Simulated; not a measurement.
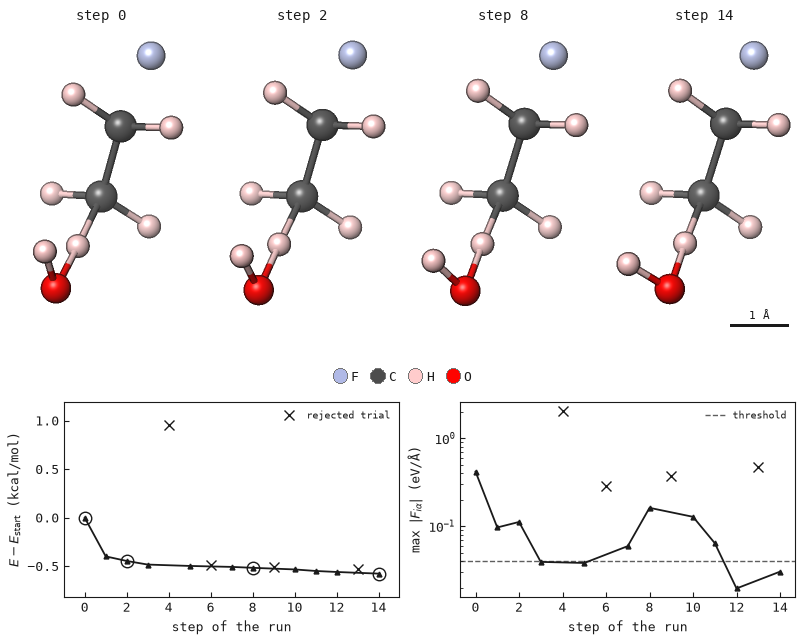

Frames of a constrained relaxation of C$_{2}$H$_{6}$FO (charge −1), marked on the history of the run. A ball-and-stick model, seen from a free direction.

The reaction that was planned forms H4–O5 and breaks F1–C2, C3–H4 (atoms numbered from 1 in input order).

Computed with RKS PBE0-D4/def2-SVPD.

Input file:
```yaml
crystal:
  periodic: [false, false, false]
  atoms:
    - {symbol: F, position_ang: [-1.193300, -2.220100, -0.573500]}
    - {symbol: C, position_ang: [-0.269600, -0.977600, 0.054500]}
    - {symbol: C, position_ang: [-0.461800, 0.297700, -0.532300]}
    - {symbol: H, position_ang: [0.410800, 1.161000, 0.151900]}
    - {symbol: O, position_ang: [1.206900, 1.898700, 0.752000]}
    - {symbol: H, position_ang: [-0.602700, -1.085300, 1.083300]}
    - {symbol: H, position_ang: [0.696000, -1.445500, -0.121200]}
    - {symbol: H, position_ang: [-0.156600, 0.376700, -1.572200]}
    - {symbol: H, position_ang: [-1.444400, 0.733100, -0.375600]}
    - {symbol: H, position_ang: [1.814600, 1.261300, 1.133000]}
basis:
  gaussian: {orbitals: def2-SVPD}
total_charge: -1
hamiltonian: {xc: pbe0, dispersion: d4}
relax: {f_tol: 0.04, max_steps: 150, escape_saddle: false, constraints: [{distance: [3, 4]}, {distance: [0, 1]}, {distance: [2, 3]}]}
```

Launched with:
```bash
dft run in.yaml --threads 4 --pin off --events-out ev --progress --plain --max-ram 9574MiB
```

**Describe the path.**

H10 moves most after the best rigid fit: 0.42 Å. By element the largest moves are H 0.42 Å, O 0.21 Å, F 0.09 Å, C 0.07 Å. Some distances before and after: C2–C3 1.417 → 1.428 Å, C2–H6 1.087 → 1.096 Å. Over 10 accepted moves (14 points after the start) the energy falls by 0.58 kcal/mol. The largest force component left free by the constraints goes from 0.42 to 0.03 eV/Å. The line search rejected the trial steps at points 4, 6, 9, 13 of the run, counted from 0. The forces were under the threshold at step 3 (counted from 0), but the run went on from there. From step 0 to 2: H10 moves most (0.11 Å), energy −0.45 kcal/mol. From step 2 to 8: H10 moves most (0.19 Å), energy −0.07 kcal/mol. From step 8 to 14: H10 moves most (0.14 Å), energy −0.06 kcal/mol.

Timing: the PBE0-D4/def2-SVPD run behind this (10 atoms in its input) took 35 s of wall time on 4 threads of Arm Neoverse N1. The host was shared, and the program was a development build.
